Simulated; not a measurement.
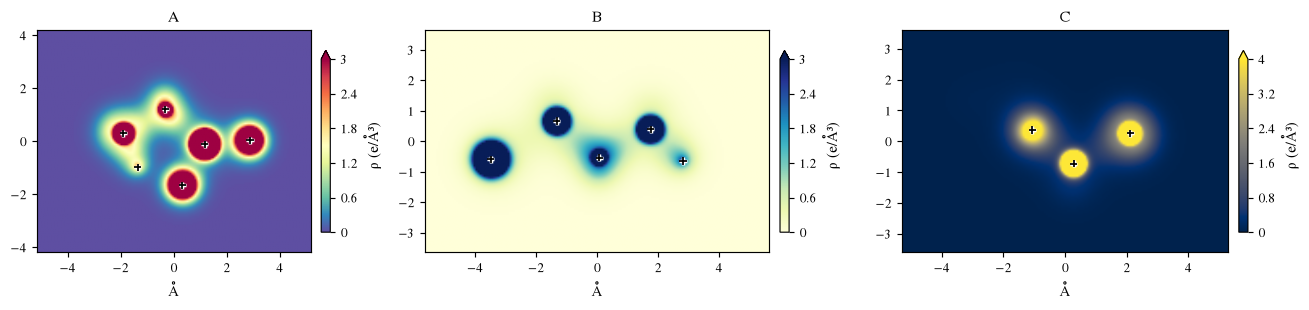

The total electron density of 3 systems, each on a plane through atoms (crosses mark nuclei in the plane).

The calculation used an electronic-structure code, isolated molecule in a Gaussian basis; Kohn-Sham density functional theory, functional PBE0.

System 1: ClH₅NSi₂ (SMILES [SiH2]N[SiH2]Cl) (doublet), the plane of atoms Cl1, Si4 and N2. Geometry: B3LYP-D3(BJ)/def2-SVP.

```xyz
9

Cl   -2.0214    1.1062    0.4013
N     0.5866   -0.3410   -0.7212
Si    1.8851   -0.5366    0.4474
Si   -0.4436    1.0325   -0.9638
H    -1.0484    0.9440   -2.3162
H     0.2502   -1.2079   -1.1402
H     2.9509   -1.4058   -0.1538
H     0.3606    2.2613   -0.7690
H     2.4129    0.8370    0.7216
```

System 2: CH₄F₂GaS (SMILES [F][Ga]([F])[CH2][SH2+]) (charge +1), the plane of atoms C1, Ga4 and F2. Geometry: PBE0-D3(BJ)/def2-SVP.

```yaml
atoms:
  - { symbol: C, position_ang: [-2.3149, 1.0968, -1.1692] }
  - { symbol: F, position_ang: [-1.3706, -1.3201, -2.5307] }
  - { symbol: F, position_ang: [-1.1450, 1.1332, -4.3569] }
  - { symbol: Ga, position_ang: [-1.5638, 0.4049, -2.8660] }
  - { symbol: S, position_ang: [-2.4541, -0.2837, 0.0220] }
  - { symbol: H, position_ang: [-3.3359, 1.4890, -1.2970] }
  - { symbol: H, position_ang: [-1.7081, 1.8941, -0.7143] }
  - { symbol: H, position_ang: [-2.0222, -1.2791, -0.8387] }
  - { symbol: H, position_ang: [-1.2579, -0.1793, 0.6589] }
```

System 3: CH₇Si₂Zn (charge +1), the plane of atoms C1, Si2 and H7. Geometry: PBE0-D3(BJ)/pcseg-1.

```xyz
11

C    -0.7009    1.5137   -1.9157
Si   -1.3692    0.8605   -0.2269
Si    0.8962    0.7067   -2.3323
Zn    1.7224    1.5966   -4.5185
H    -0.3607    1.1835    0.8175
H    -1.5419   -0.6123   -0.3433
H    -2.6606    1.5511    0.0176
H    -1.4641    1.3031   -2.6770
H    -0.5876    2.6025   -1.8264
H     0.8481   -0.7320   -2.6959
H     2.0710    1.0696   -1.5001
```

### Match each panel to its system.

Panel A is system 2, CH₄F₂GaS: the plane holds C, F, Ga, S and H. Ga–F (1.71 Å): ρ at the midpoint is about 1 e/Å³. Panel B is system 3, CH₇Si₂Zn: the plane holds C, Si, Zn and H. C–Si (1.84 Å): ρ at the midpoint is about 0.99 e/Å³. Panel C is system 1, ClH₅NSi₂: the plane holds Cl, N and Si. Si–N (1.73 Å): the density is about 1.1 e/Å³ at the midpoint.

Timing: 3 timed runs behind this (inputs of 9 to 11 atoms) took 7.2 to 9 s of wall time each, on 2 threads of Intel Xeon 6975P-C (Granite Rapids). Launch command: `dft run input.yaml --threads 2 --pin off --max-ram 4350MiB --events-out events.jsonl --progress --plain --runs-dir runs`. The hosts were shared with other jobs. The program was a development build.
